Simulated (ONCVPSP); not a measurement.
```yaml
element: Au
generator: ONCVPSP 4.0.1
type: optimised norm-conserving Vanderbilt (ONCV)
functional: LDA (Perdew-Wang 92)
relativity: scalar-relativistic
frozen_core: [Kr] 4d10 4f14
valence_charge: 19
reference_configuration: 5s2 5p6 5d10 6s1
partial_waves: 5s+6s: rc 1.70 bohr, ncon 4, nbas 7, qcut 6.9 1/bohr, 2 projectors; 5p: rc 1.10 bohr, ncon 4, nbas 7, qcut 8 1/bohr, 2 projectors, debl 1.9 Ha; 5d: rc 1.95 bohr, ncon 3, nbas 8, qcut 8 1/bohr, 2 projectors, debl 0.4 Ha
local_potential: polynomial inside 1.05 bohr (lpopt 5, dvloc0 1 Ha)
core_correction: Teter function, fcfact 2.25, rcfact 1.55
```

In the p channel the program set the typed energies aside and used -2.207, 0.250 Ha.

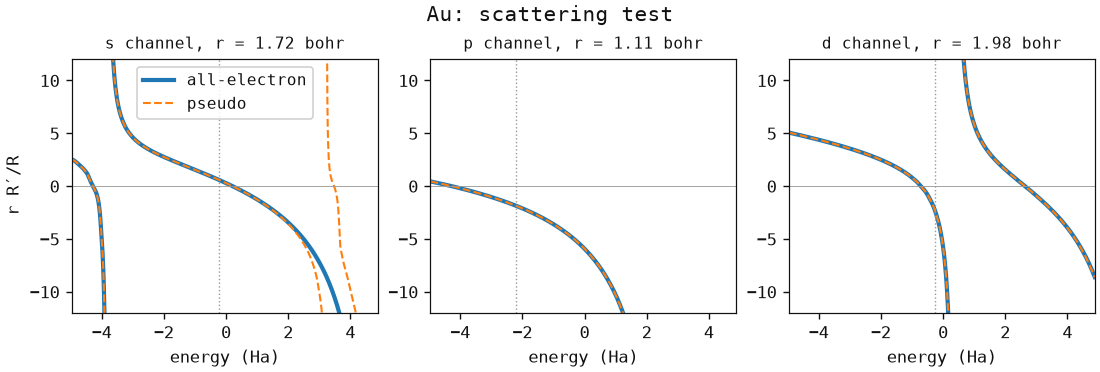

Logarithmic derivatives r R′/R at the test radius against energy, all-electron atom (solid) and pseudo-atom (dashed). Here R(r) is the radial function. The dotted line marks the reference energy of the channel.

Question: List the energies at which the logarithmic derivative diverges.

Answer: s: all-electron at -3.8 Ha, pseudo at -3.8 and 3.3 Ha; p: all-electron at 3.0 Ha, pseudo at 3.0 Ha; d: all-electron at 0.4 Ha, pseudo at 0.4 Ha.

Question: At which energies does the logarithmic derivative pass through zero?

Answer: s: all-electron -4.3 and 0.2 Ha, pseudo -4.3, 0.2 and 3.5 Ha; p: all-electron -4.3 Ha, pseudo -4.3 Ha; d: all-electron -0.7 and 2.6 Ha, pseudo -0.7 and 2.6 Ha.

The ONCVPSP run behind this took 3.5 s on one thread (processor not recorded).
